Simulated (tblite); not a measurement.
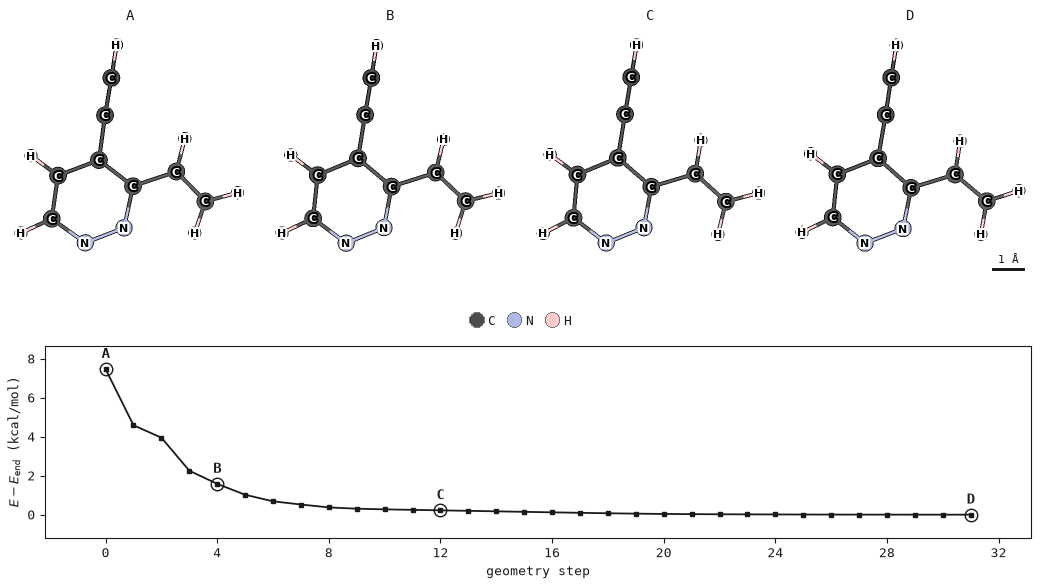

Frames of a relaxation of C8H6N2, marked on the history of the run. Style: ball-and-stick. Shown at a tilt.

Computed with tblite, GFN2-xTB geometry optimisation, gas phase. 

Describe the path.

The largest move after the best rigid fit is that of an H atom, 0.20 Å. Largest moves by element: H 0.20 Å, C 0.11 Å, N 0.04 Å. Some distances before and after: C–C 1.374 → 1.419 Å, C–N 1.363 → 1.328 Å, C–C 1.442 → 1.412 Å, N–N 1.320 → 1.294 Å. Bond angles that change, for instance: C–C–C 115.4° → 122.9°, C–C–H 122.8° → 115.5°, H–C–H 123.6° → 117.7°. The energy falls by 7.47 kcal/mol in 31 geometry steps. From step 0 to 4: a C atom moves most (0.06 Å), energy −5.89 kcal/mol. From step 4 to 12: H atoms move most (0.09 Å), energy −1.36 kcal/mol. From step 12 to 31: an H atom moves most (0.09 Å), energy −0.22 kcal/mol.

Timing: the GFN2-xTB geometry optimisation behind this (16 atoms in its input) took 0.32 s of wall time on one thread of Arm Neoverse N1, with a peak memory of 0.18 GiB. The host was shared, so the time is rough.
